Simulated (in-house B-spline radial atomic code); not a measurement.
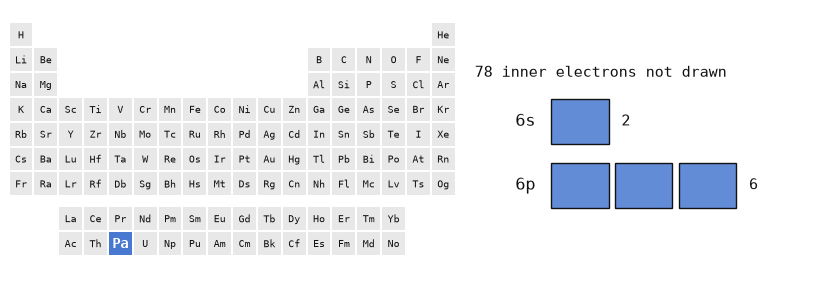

Fig. 1: Left, the place of protactinium in the periodic table; right, the outer shells of the closed core: a box for each of the 2l + 1 orbitals, shaded by the share of the shell that is filled, with the electron count at the right.

Many-body perturbation calculation, with input and output: Pa³⁺

System: Pa³⁺, core [Xe] 4f14 5d10 6s2 6p6.
Method: configuration interaction of two valence electrons with many-body perturbation theory for the core (screened one- and two-electron correlation potentials), Breit and QED, no-pair Dirac, B-spline basis (in-house B-spline radial atomic code).

### Input file
```
basis_form = 3
Z = 91
core_configuration = [Xe] 4f14 5d10 6s2 6p6
rms_radius = 5.699522479557397
mass_number = 231
speed_of_light = 137.035999084
box_radius = 18.0
lmax = 6
intervals = 63
virtual_cutoff = 16562.0
```

Hardware: 1 CPU thread, shared host.

The run was one of a batch that the task file lists, launched with:
```bash
python <driver script> task.json out
```

The program writes its results to a structured record and prints no log; tables and figures of this report are taken from that record.

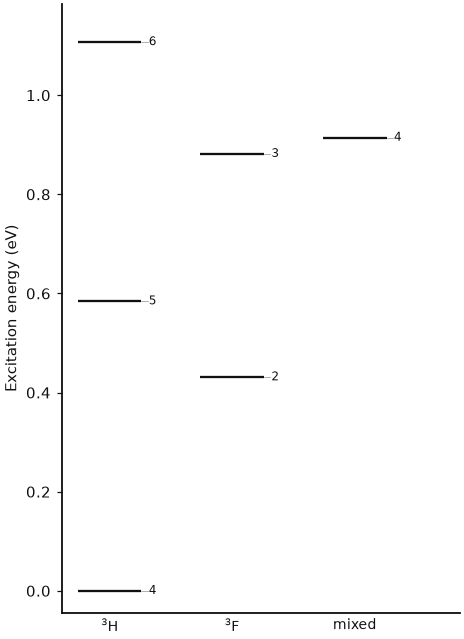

Fig. 2: Levels of Pa IV (Pa³⁺), two electrons outside the core [Xe] 4f¹⁴ 5d¹⁰ 6s² 6p⁶. CI+MBPT: configuration interaction in the frozen-core Dirac–Hartree–Fock potential with screened core-valence correlation, Breit and QED terms; computed with a B-spline radial code. The lowest level is 5f² ³H₄. The first excited level, 5f² ³F₂, lies at 0.431 eV. The ground term spreads over 1.11 eV in the order J = 4, 5, 6, a normal multiplet. All levels drawn have even parity, so no electric dipole line joins them. The ionisation energy is 31.29 eV, against 26.23 eV from CI without core-valence correlation and a semi-empirical value of 30.90 eV.

| Level | E (eV) |
| --- | --- |
| 5f² ³H₄ | 0 |
| 5f² ³F₂ | 0.4311 |
| 5f² ³H₅ | 0.5842 |
| 5f² ³F₃ | 0.8816 |
| 5f² J = 4 (even, mixed, level 5) | 0.9145 |
| 5f² ³H₆ | 1.107 |

### Key numbers

- outcome: converged
- wall time: 2.9 min

### Remarks

Caveats: levels with the lowest nd electron over a p6 core lie up to 1200 cm⁻¹ too low for each such electron near neutrality.
